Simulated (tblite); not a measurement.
Geometry relaxation of Si2H6SO2

- system: Si2H6SO2
- method: GFN2-xTB geometry optimisation, gas phase (tblite 0.8.0)

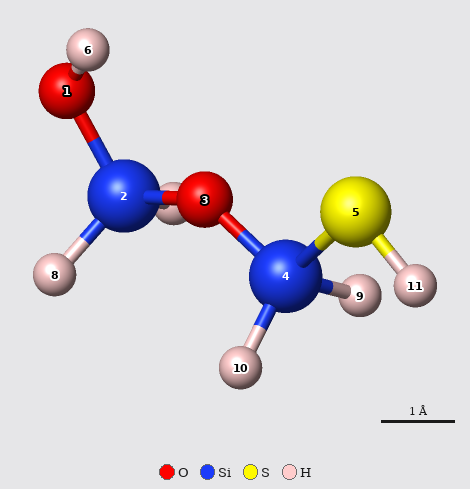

Figure 1. The input geometry (ball-and-stick view, seen at a tilt; atoms are numbered from 1 in the order of the input). Bond lengths as drawn: H–O 0.97 Å, H–S 1.34 Å, H–Si 1.46 to 1.50 Å, O–Si 1.64 to 1.66 Å and S–Si 2.14 Å.

### Input file
```
{"job": {"xc": "GFN2-xTB", "basis": "xTB", "kind": "relax"}, "charge": 0, "multiplicity": 1}
O      2.646900     1.068600    -0.638700
Si     1.486700    -0.107500    -0.777200
O      0.232700     0.267200     0.214700
Si    -1.240200    -0.366200     0.611400
S     -2.175400     0.935200     2.031100
H      2.401700     1.789000    -0.031800
H      2.072800    -1.402800    -0.353700
H      1.038100    -0.194100    -2.165500
H     -1.056100    -1.705500     1.251100
H     -2.109200    -0.492000    -0.571900
H     -3.292600     0.211000     2.179200
```

The first line tells a small driver script what to run in tblite; the rest is the geometry in Å.

Hardware: 1 CPU thread, shared host.

Run as:
```bash
OMP_NUM_THREADS=1 python <driver script> task.json out
```

### The program's output
```
step      E/eV     max force
  0    -492.02394    1.467
  1    -492.08841    0.789
  2    -492.11679    0.616
  3    -492.12960    0.452
  4    -492.14163    0.237
  5    -492.14645    0.196
  6    -492.15310    0.212
  7    -492.15772    0.259
  8    -492.16114    0.197
  9    -492.16266    0.097
 10    -492.16378    0.114
 11    -492.16512    0.175
 12    -492.16665    0.192
 13    -492.16803    0.139
 14    -492.16905    0.075
 15    -492.16978    0.068
 16    -492.17060    0.105
 17    -492.17170    0.143
 18    -492.17297    0.131
 19    -492.17417    0.084
 20    -492.17509    0.096
 21    -492.17574    0.095
 22    -492.17633    0.086
 23    -492.17710    0.087
 24    -492.17804    0.112
 25    -492.17887    0.108
 26    -492.17940    0.068
 27    -492.17985    0.080
 28    -492.18062    0.107
 29    -492.18196    0.151
 30    -492.18366    0.183
 31    -492.18492    0.132
 32    -492.18557    0.062
 33    -492.18598    0.066
 34    -492.18663    0.087
 35    -492.18797    0.152
 36    -492.19037    0.198
 37    -492.19303    0.176
 38    -492.19487    0.128
 39    -492.19533    0.156
 40    -492.19637    0.134
 41    -492.19705    0.084
 42    -492.19882    0.161
 43    -492.20048    0.114
 44    -492.20345    0.151
 45    -492.20582    0.123
 46    -492.20664    0.158
 47    -492.20874    0.121
 48    -492.21044    0.114
 49    -492.21267    0.286
 50    -492.21566    0.209
 51    -492.21748    0.120
 52    -492.21915    0.160
 53    -492.22053    0.148
 54    -492.22185    0.123
 55    -492.22434    0.150
 56    -492.22597    0.140
 57    -492.22806    0.126
 58    -492.23108    0.137
 59    -492.23486    0.197
 60    -492.23899    0.209
 61    -492.24189    0.260
 62    -492.24435    0.061
 63    -492.24497    0.068
 64    -492.24521    0.035
 65    -492.24521    0.035
 66    -492.24527    0.030
 67    -492.24559    0.030
 68    -492.24564    0.022
 69    -492.24568    0.011
 70    -492.24569    0.011
 71    -492.24571    0.010
 72    -492.24572    0.012
 73    -492.24574    0.015
 74    -492.24577    0.017
 75    -492.24579    0.014
 76    -492.24581    0.016
 77    -492.24583    0.015
 78    -492.24586    0.015
 79    -492.24589    0.020
 80    -492.24593    0.020
 81    -492.24599    0.028
 82    -492.24607    0.033
 83    -492.24615    0.032
 84    -492.24625    0.027
 85    -492.24636    0.037
 86    -492.24650    0.040
 87    -492.24666    0.041
 88    -492.24683    0.038
 89    -492.24699    0.031
 90    -492.24713    0.042
 91    -492.24727    0.051
 92    -492.24719    0.109
 93    -492.24756    0.045
 94    -492.24773    0.043
 95    -492.24815    0.035
 96    -492.24820    0.028
 97    -492.24833    0.026
 98    -492.24840    0.029
 99    -492.24851    0.041
100    -492.24861    0.041
101    -492.24871    0.028
102    -492.24880    0.031
103    -492.24889    0.026
104    -492.24897    0.029
105    -492.24906    0.062
106    -492.24915    0.026
107    -492.24931    0.047
108    -492.24956    0.046
109    -492.24966    0.017
110    -492.24969    0.015
111    -492.24974    0.033
112    -492.24980    0.051
113    -492.24993    0.066
114    -492.25008    0.059
115    -492.25020    0.027
116    -492.25028    0.020
117    -492.25035    0.036
118    -492.25049    0.063
119    -492.25073    0.081
120    -492.25098    0.064
121    -492.25113    0.028
122    -492.25119    0.019
123    -492.25123    0.032
124    -492.25129    0.039
125    -492.25141    0.034
126    -492.25152    0.016
127    -492.25156    0.016
128    -492.25158    0.012
129    -492.25160    0.010
130    -492.25161    0.009
131    -492.25162    0.009
132    -492.25163    0.010
133    -492.25165    0.011
134    -492.25166    0.008
135    -492.25166    0.004
136    -492.25167    0.004
```

### Trajectory as extended XYZ (Å, eV, eV/Å), 10 of the 12 frames kept, from step=0 to step=136
```
11
Properties=species:S:1:pos:R:3:forces:R:3 step=0 energy=-492.02394
O     2.6469    1.0686   -0.6387   -1.3400  -0.2150   0.5570
Si    1.4867   -0.1075   -0.7772    0.9670   0.1110   0.0300
O     0.2327    0.2672    0.2147   -0.9020  -0.4620   0.0870
Si   -1.2402   -0.3662    0.6114    0.7270  -0.4140  -0.2220
S    -2.1754    0.9352    2.0311   -0.0760  -0.0470  -0.0090
H     2.4017    1.7890   -0.0318    0.3510  -0.4530  -0.4840
H     2.0728   -1.4028   -0.3537   -0.2210   0.4510   0.0040
H     1.0381   -0.1941   -2.1655   -0.0790   0.1540   0.1620
H    -1.0561   -1.7055    1.2511    0.0080   0.6100  -0.2460
H    -2.1092   -0.4920   -0.5719    0.2620   0.1390   0.2090
H    -3.2926    0.2110    2.1792    0.3040   0.1260  -0.0890
11
Properties=species:S:1:pos:R:3:forces:R:3 step=12 energy=-492.16665
O     2.5568    1.0568   -0.5972    0.0090   0.0190   0.0110
Si    1.4795   -0.1286   -0.7725   -0.0200   0.0350  -0.0090
O     0.1891    0.1989    0.1813   -0.0140  -0.0130   0.0080
Si   -1.2366   -0.4187    0.5915   -0.0290   0.1110   0.0420
S    -2.1115    0.9484    2.0011    0.1160  -0.0890  -0.1240
H     2.4126    1.8067   -0.0256   -0.0420  -0.0040   0.0200
H     2.0542   -1.3781   -0.3029    0.0150  -0.0260   0.0090
H     0.9989   -0.1501   -2.1459    0.0050  -0.0010   0.0000
H    -1.0316   -1.6958    1.2584   -0.0330  -0.0230  -0.0230
H    -2.0917   -0.4673   -0.5875    0.0040  -0.0450   0.0360
H    -3.2144    0.2305    2.1480   -0.0090   0.0360   0.0300
11
Properties=species:S:1:pos:R:3:forces:R:3 step=24 energy=-492.17804
O     2.5279    1.0816   -0.5625    0.0320   0.0230  -0.0010
Si    1.4830   -0.1268   -0.7739    0.0070   0.0080   0.0260
O     0.1818    0.1720    0.1684   -0.0400  -0.0220   0.0120
Si   -1.2422   -0.4451    0.5748   -0.0190  -0.1060  -0.0290
S    -2.0249    0.9733    1.9668   -0.0250  -0.0170   0.0020
H     2.3403    1.8146    0.0189   -0.0240   0.0020   0.0140
H     2.0635   -1.3721   -0.3009    0.0400  -0.0270  -0.0130
H     1.0054   -0.1400   -2.1450    0.0150  -0.0080  -0.0710
H    -1.0650   -1.7412    1.2227   -0.0060   0.0810   0.0010
H    -2.1072   -0.5317   -0.5961    0.0130   0.0380   0.0430
H    -3.1573    0.3182    2.1754    0.0070   0.0290   0.0160
11
Properties=species:S:1:pos:R:3:forces:R:3 step=49 energy=-492.21267
O     2.1233    1.2271   -0.1956   -0.1150  -0.0430   0.0360
Si    1.5572   -0.1480   -0.8307   -0.1600   0.0470   0.1450
O     0.0735   -0.5668   -0.2505    0.0870   0.0080  -0.0690
Si   -1.3473   -0.6692    0.4841    0.2260   0.1760  -0.0030
S    -1.4314    1.1080    1.7053   -0.1550  -0.0640   0.0410
H     1.6456    1.8141    0.3882   -0.0280  -0.1180  -0.0720
H     2.4443   -1.2202   -0.4098   -0.0210  -0.0300   0.0070
H     1.3677    0.0289   -2.2634   -0.0470  -0.0050   0.0160
H    -1.3819   -1.8298    1.3564    0.0670  -0.0300   0.0190
H    -2.4251   -0.6181   -0.4887    0.0210   0.0330  -0.0630
H    -2.6205    0.8766    2.2535    0.1240   0.0260  -0.0580
11
Properties=species:S:1:pos:R:3:forces:R:3 step=61 energy=-492.24189
O     1.9240    1.1871   -0.0359   -0.1310  -0.0310   0.0040
Si    1.5429   -0.1715   -0.8314   -0.0480   0.1520   0.1550
O     0.0703   -0.7333   -0.3621    0.0430   0.0510  -0.0280
Si   -1.2999   -0.6661    0.4595    0.0720   0.0310  -0.0250
S    -1.2520    1.1517    1.6245   -0.0860  -0.0560   0.0040
H     1.3005    1.7183    0.4648    0.1130  -0.1800  -0.1500
H     2.4850   -1.1995   -0.4142   -0.0280   0.0370  -0.0380
H     1.3838    0.0763   -2.2608    0.0100  -0.0080   0.0750
H    -1.3244   -1.7888    1.3804   -0.0280  -0.0160   0.0150
H    -2.3960   -0.5572   -0.4904    0.0030  -0.0100   0.0180
H    -2.4287    0.9858    2.2141    0.0790   0.0290  -0.0310
11
Properties=species:S:1:pos:R:3:forces:R:3 step=74 energy=-492.24577
O     1.9240    1.1868   -0.0293   -0.0040  -0.0060   0.0070
Si    1.5428   -0.1651   -0.8236    0.0040  -0.0070  -0.0050
O     0.0702   -0.7280   -0.3673   -0.0040   0.0030   0.0040
Si   -1.2967   -0.6709    0.4585   -0.0080  -0.0020   0.0030
S    -1.2445    1.1500    1.6144    0.0040  -0.0060  -0.0090
H     1.2819    1.6992    0.4579    0.0000   0.0060   0.0010
H     2.4859   -1.1944   -0.4205   -0.0030   0.0000  -0.0060
H     1.3866    0.0852   -2.2496    0.0010   0.0040   0.0020
H    -1.3335   -1.7937    1.3820    0.0040   0.0140  -0.0090
H    -2.3972   -0.5673   -0.4870    0.0100  -0.0050   0.0100
H    -2.4140    1.0008    2.2130   -0.0040   0.0010   0.0010
11
Properties=species:S:1:pos:R:3:forces:R:3 step=86 energy=-492.24650
O     1.9331    1.1538    0.0205   -0.0010  -0.0230  -0.0080
Si    1.5415   -0.1668   -0.8216   -0.0130   0.0000  -0.0010
O     0.0631   -0.7257   -0.3762    0.0150   0.0050  -0.0080
Si   -1.2964   -0.6719    0.4634    0.0200  -0.0180  -0.0210
S    -1.2522    1.1631    1.5963   -0.0070  -0.0060  -0.0120
H     1.2792    1.7087    0.4422    0.0190  -0.0080  -0.0030
H     2.4836   -1.2107   -0.4529   -0.0230   0.0330   0.0040
H     1.3853    0.1205   -2.2427   -0.0070   0.0000   0.0320
H    -1.3144   -1.7854    1.3979    0.0000   0.0120   0.0050
H    -2.3993   -0.5981   -0.4816   -0.0010   0.0080   0.0160
H    -2.4180    1.0151    2.2032    0.0000  -0.0020  -0.0030
11
Properties=species:S:1:pos:R:3:forces:R:3 step=111 energy=-492.24974
O     1.9773    1.0610    0.1325   -0.0170   0.0010  -0.0010
Si    1.5220   -0.1602   -0.8182   -0.0040   0.0070   0.0000
O     0.0344   -0.7259   -0.4168    0.0010   0.0050   0.0060
Si   -1.2992   -0.6931    0.4654    0.0040   0.0050   0.0050
S    -1.2937    1.2008    1.4951   -0.0120   0.0090   0.0000
H     1.3744    1.7319    0.4489    0.0140  -0.0300  -0.0020
H     2.4527   -1.2331   -0.5237   -0.0030   0.0040  -0.0010
H     1.3520    0.2439   -2.2077   -0.0020  -0.0040   0.0000
H    -1.2538   -1.7499    1.4633    0.0110   0.0060  -0.0020
H    -2.4319   -0.7164   -0.4459    0.0110   0.0050  -0.0010
H    -2.4288    1.0437    2.1558   -0.0020  -0.0080  -0.0040
11
Properties=species:S:1:pos:R:3:forces:R:3 step=123 energy=-492.25123
O     2.0139    1.0153    0.1642   -0.0170   0.0210   0.0080
Si    1.5192   -0.1556   -0.8291   -0.0080   0.0020  -0.0010
O     0.0258   -0.7001   -0.4264    0.0000   0.0000   0.0070
Si   -1.2946   -0.6865    0.4746    0.0000   0.0010   0.0020
S    -1.3623    1.2426    1.4353    0.0060  -0.0050   0.0000
H     1.4292    1.6931    0.5001    0.0180  -0.0260  -0.0070
H     2.4267   -1.2601   -0.5850    0.0080   0.0050  -0.0060
H     1.3324    0.3022   -2.1992    0.0150   0.0020  -0.0050
H    -1.1926   -1.7046    1.5073   -0.0010   0.0070   0.0160
H    -2.4255   -0.7924   -0.4304   -0.0230   0.0030  -0.0050
H    -2.4669    1.0487    2.1372    0.0020  -0.0100  -0.0090
11
Properties=species:S:1:pos:R:3:forces:R:3 step=136 energy=-492.25167
O     2.0251    0.9982    0.1750   -0.0010  -0.0010  -0.0010
Si    1.5175   -0.1536   -0.8340    0.0000   0.0010   0.0000
O     0.0223   -0.6939   -0.4303    0.0010  -0.0020   0.0010
Si   -1.2941   -0.6850    0.4774    0.0000   0.0000  -0.0010
S    -1.3828    1.2545    1.4138    0.0020  -0.0010   0.0000
H     1.4475    1.6760    0.5211   -0.0030  -0.0010   0.0030
H     2.4223   -1.2656   -0.6135   -0.0020   0.0010   0.0000
H     1.3351    0.3261   -2.1973   -0.0020   0.0000   0.0010
H    -1.1764   -1.6802    1.5314    0.0030   0.0010  -0.0010
H    -2.4310   -0.8186   -0.4177    0.0000  -0.0010   0.0000
H    -2.4800    1.0448    2.1226    0.0010   0.0030  -0.0020
```

### Summary

```tsv
quantity	value
outcome	converged
total energy	−492.2517 eV
wall time	0.76 s
peak memory	0.18 GiB
```

Hardware used: one thread of Arm Neoverse V1. The machine was shared with other jobs.
